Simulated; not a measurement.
Input file:

```
crystal:
  periodic: [false, false, false]
  atoms:
    - { symbol: Ga, position_ang: [-0.582824, -0.331246, -0.165501] }
    - { symbol: H, position_ang: [0.673841, 2.004155, -1.159187] }
    - { symbol: C, position_ang: [0.231739, -0.364511, 1.611635] }
    - { symbol: Cl, position_ang: [-2.641773, 0.224326, -0.59099] }
    - { symbol: H, position_ang: [0.794965, 1.372271, -1.445741] }
    - { symbol: O, position_ang: [0.415737, -0.865047, -1.621781] }
    - { symbol: H, position_ang: [1.292577, -0.088721, 1.523218] }
    - { symbol: H, position_ang: [-0.274632, 0.329945, 2.296191] }
    - { symbol: H, position_ang: [0.160248, -1.388119, 2.011892] }
    - { symbol: H, position_ang: [-0.069878, -0.892954, -2.459738] }
basis:
  gaussian: { orbitals: def2-SVP }
hamiltonian:
  xc: b3lyp
relax:
  f_tol: 0.03
  max_steps: 50
output:
  orbitals: {}
```

Command:

```sh
dft run input.yaml --threads 2 --pin off --max-ram 3072MiB --backend cpu --events-out ev --progress --plain --runs-dir out
```

The fields are those of the run's last geometry, not of the input's.

Level of theory: RKS B3LYP/def2-SVP.

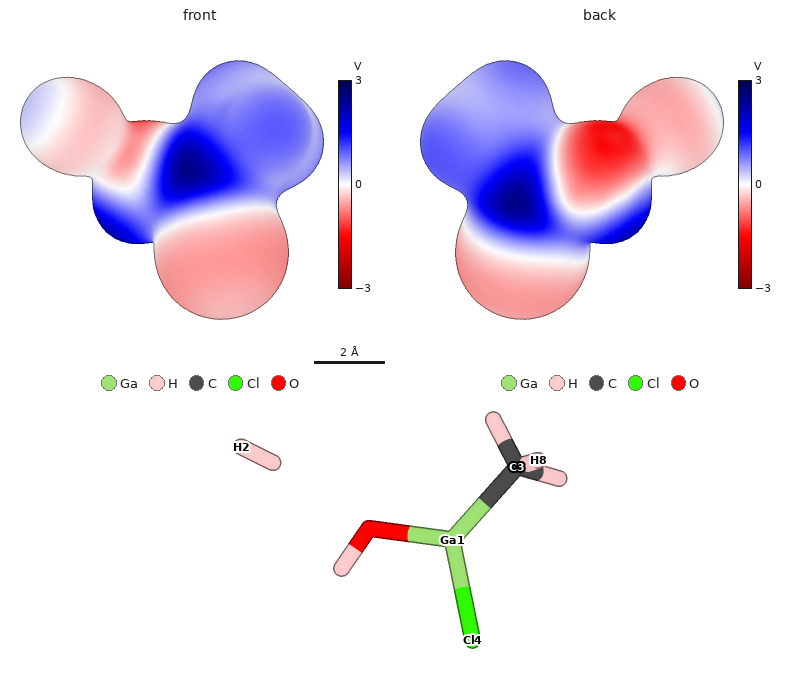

CH₄ClGaO···H₂. The electrostatic potential painted on the density surface at 0.002 e/bohr³, seen from the front and from behind; red is negative and blue positive. The bare structure is drawn below in the same view.

**Which sites attract a positive test charge, and which a negative one?**

A positive charge is drawn to the negative regions and a negative charge to the positive ones. The most negative region (about −1.4 V, or −32 kcal/mol for a unit charge) lies over O6, the most positive (about +2.4 V, or +55 kcal/mol for a unit charge) over Ga1. O6 is a likely acceptor of a hydrogen bond.

Cost: the B3LYP/def2-SVP relaxation behind this (10 atoms in its input) needed 75 s (wall time) on 2 threads of Intel Xeon Platinum 8375C (Ice Lake), with a peak memory of 0.28 GiB. The host was shared, so the time is rough. The program was a development build.
